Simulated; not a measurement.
Run report: Ga, single-point calculation

The run: single-point calculation of Ga (1 atom in the cell). Method and program: DFT, PBEsol, PAW with the program's default frozen-core files, scalar-relativistic, no spin polarisation.

Its volume is 0.49 times that of the source entry. It belongs to a series of runs on one base structure; here: volume scaled by 0.493, to set the pressure.

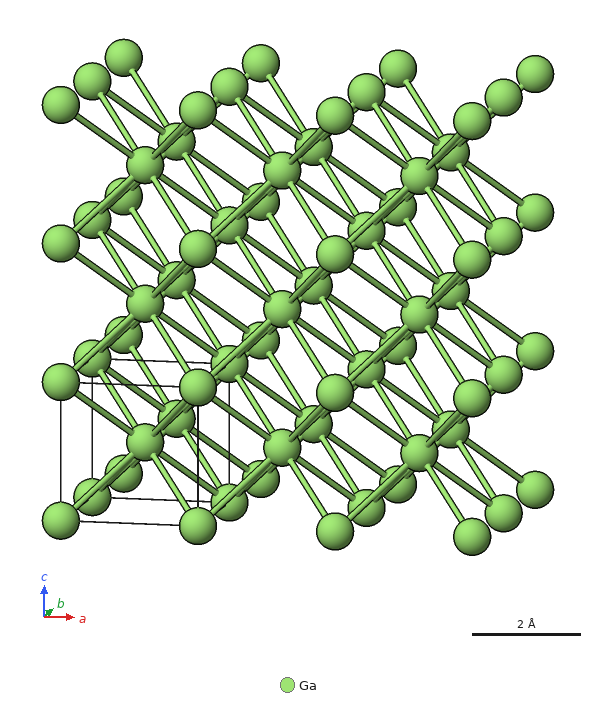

*The structure as given in the input (ball-and-stick view of the cell 2 times as large as that of the calculation, set on its symmetry axes, repeated 3 × 2 × 3, seen slightly off an axis). An atom can appear more than once, as a periodic image.*

**Input file**
```yaml
crystal:
  lattice:
    - [-1.3035421103, 1.3035421103, 1.3035421103]
    - [1.3035421103, -1.3035421103, 1.3035421103]
    - [1.3035421103, 1.3035421103, -1.3035421103]
  atoms:
    - { symbol: Ga, position: [0.0, 0.0, 0.0] }
kpoints:
  mp_grid: { grid: [20, 20, 20] }
scf:
  occupations: { method: fermi_dirac, width: 0.05 }
hamiltonian:
  xc: pbesol
  pseudopotentials: { kind: paw }
output:
  forces: true
  stress: true
  eigenvalues: true
```

Machine: 1 thread of Intel Xeon (Granite Rapids), 32 GiB of memory available, shared host.

Launch command:
```bash
dft run input.yaml --threads 1 --pin off --max-ram 3584MiB --backend cpu --events-out ev --progress --plain --runs-dir out
```

**Output**
```
Engine: dft, x86_64-unknown-linux-gnu
Pseudopotentials: kind: paw
Pseudopotential: Ga, paw, valence charge 13, recommended cutoff 420 eV (normal), Ga.paw
Functional definition: PBEsol
  exchange = pbesol_x
  correlation = pbesol_c
Crystal: 1 atoms, lattice volume = 8.860 Å³
Basis set: ecut = 420 eV, 177 PW (Γ), exchange–correlation on 32×32×32 points (8 copies of the dense FFT grid, shifted against one another)
Bands: 11, of which v1, the nominal top of the filled ones, is band 7 counted from 1 (6 counted from 0)
Symmetry: 48 space group operations
Space group: Im-3m (ITA 229), of the structure as read, at distance tolerance 2.1e-5 Å
k-points: 256 of 8000
Non-local potential: Ga, projectors of the file, l = 0: 2, l = 1: 2, l = 2: 3, l = 3: 1
PAW form: soft (Blöchl's): semilocal exchange-correlation on the pseudo side does not see the compensation charge
PAW frozen core: Ga, regenerated for the run's functional, and the local potential with it (the file was generated under x = pbe(κ = 0.804, μ = 0.2195149727645171), c = pbe(β = 0.06672455060314922))
PAW one-centre angular grid: Ga, 590 points (default); XC on 64 Gauss nodes
Initial density: superposition of atomic densities (neutral atoms: chi_scale 0, normalization atom), corrected by the library's trained network
Initial wavefunctions: pseudopotential atomic-orbital guess
Functional: x = pbesol(κ = 0.804, μ = 0.12345679012345678), c = pbesol(β = 0.046)
SCF iter   1: F=—  HF=-3739.881725 eV  |F-HF|=—  |Δ(HF+E_count)|=         —  Δρ=1.15e-2  dr2=3.14e-3  ethr=1.77e-3  ⟨swp⟩=5.4  Hψ=17937  notcnv=0
preconditioner: auto → none  [metal: Δε(μ)=0.024 eV  Ē_g=29.432 eV  σ=0.050 eV  W_gap=0.12  n_scr=0 (ndim 8)  ℏωp=45.0 eV  f_vac=0.000  D(μ)=0.33/eV (n_scr^D=0)]
SCF iter   2: F=—  HF=-3739.881223 eV  |F-HF|=—  |Δ(HF+E_count)|=   5.02e-4  Δρ=5.50e-3  dr2=7.22e-4  ethr=2.41e-5  ⟨swp⟩=1.6  Hψ=5142  notcnv=0  defer=14
SCF iter   3: F=—  HF=-3739.881093 eV  |F-HF|=—  |Δ(HF+E_count)|=   1.30e-4  Δρ=2.30e-4  dr2=2.23e-6  ethr=5.55e-6  ⟨swp⟩=1.0  Hψ=2710  notcnv=0  defer=14
SCF iter   4: F=—  HF=-3739.881093 eV  |F-HF|=—  |Δ(HF+E_count)|=   2.31e-7  Δρ=2.83e-5  dr2=2.18e-8  ethr=1.72e-8  ⟨swp⟩=2.0  Hψ=4389  notcnv=0  defer=14
iter 5 did not close the SCF: its close was put off for the readings that it lacked (scf_convergence_deferred on its scf_iter line)
SCF iter   5: F=-3739.881093 eV  HF=-3739.881093 eV  |F-HF|=2.51e-8  |Δ(HF+E_count)|=   3.62e-8  Δρ=1.53e-5  dr2=1.13e-8  ethr=1.67e-10  ⟨swp⟩=2.2  Hψ=4532  notcnv=0  defer=14
SCF iter   6: F=-3739.881093 eV  HF=-3739.881093 eV  |F-HF|=4.58e-9  |Δ(HF+E_count)|=   7.25e-9  Δρ=7.71e-6  dr2=2.56e-9  ethr=8.67e-11  ⟨swp⟩=3.9  Hψ=11839  notcnv=0
SCF 1 converged in 6 iterations: F = -3739.881093 eV  dr2 = 2.56e-9
  greatest PAW one-centre occupation: 0.995 electrons in one spin orbital (limit 2), on the Ga atom at site 0 (counted from 0), in its partial waves of l = 2
SCF converged after 6 iterations
Free energy (F): -3739.881093 eV
Harris-Foulkes:  -3739.881093 eV  (|F-HF|=4.58e-9)
Internal energy: -3739.878409 eV  (E = F + TS)
E sigma→0 (E₀):  -3739.879751 eV
Entropy (-TS):   -0.002684 eV (-2.684 meV/atom)
Fermi energy:    24.959929 eV
--- Per-component energies (eV) ---
  E_band       = 129.541524
  E_kinetic    = 129.507376
  E_local      = -1196.594888  (includes V_loc(G=0)·N_el)
  E_nonlocal   = 424.745051
  E_hartree    = 620.161827
  E_xc         = -76.786017
  E_vxc        = -68.551966  (∫ρ·V_xc dr)
  E_paw        = -1943.283162  (= ΣΔE_a)
  E_vpaw       = -399.890154  (= ΣTr[D̂ρ^β])
  E_aug_tail   = -0.000130  (compensation charges beyond the density's cutoff)
  E_ewald      = -1698.491443
  E_core_change = 0.862978  (= ΣΔE_core)
  E_smearing   = -0.002684  (= −TS)
  E_closure    = -0.000000  (closes the sum)
  Σ components = -3739.881093   (vs F -3739.881093, Δ=0.00e0)
--- Forces (eV/Å), atoms counted from 1 ---
  atom   1  Ga    -0.00000000     0.00000000     0.00000000
  max |Σ_I F_I| component: 1.40e-31 eV/Å
--- Stress (GPa, compression-positive) ---
      225.600421      -0.000000      -0.000000
        0.000000     225.600421       0.000000
        0.000000       0.000000     225.600421
  P = ⅓ Tr σ = 225.6004 GPa (2256.004 kbar)
--- Band table (eV; the first three rows and the last of 256) ---
  k-point 0: bands = ["5.3544", "7.4038", "7.4038", "7.4038", "8.3465", "8.3465", "47.2741", "47.2741", "47.2741", "50.2386", "50.2386"]
  k-point 1: bands = ["5.4694", "7.3899", "7.4077", "7.4388", "8.3329", "8.3474", "45.4794", "46.7072", "46.8366", "48.3856", "48.8452"]
  k-point 2: bands = ["5.8030", "7.3496", "7.4259", "7.5410", "8.2982", "8.3500", "42.1935", "45.4943", "45.6441", "46.3294", "47.9385"]
  k-point 255: bands = ["6.4001", "6.4001", "8.8225", "8.8225", "8.8225", "26.2672", "26.2672", "26.2672", "31.5879", "31.5879", "35.4430"]
```

**Results in brief**

| quantity | value |
| --- | --- |
| outcome | converged |
| space group (tolerance 0.01 Å) | Im-3m (229) |
| electrons treated | 13 |
| free energy | −3739.8811 eV |
| Fermi energy | 24.960 eV |
| pressure | 225.60 GPa |
| largest force (length of the vector) | under 0.001 eV/Å |
| wall time | 1.2 s |
| peak memory | 0.35 GiB |

**Remarks**

The cell is under a pressure of 226 GPa at this level, so it is not at its equilibrium volume.
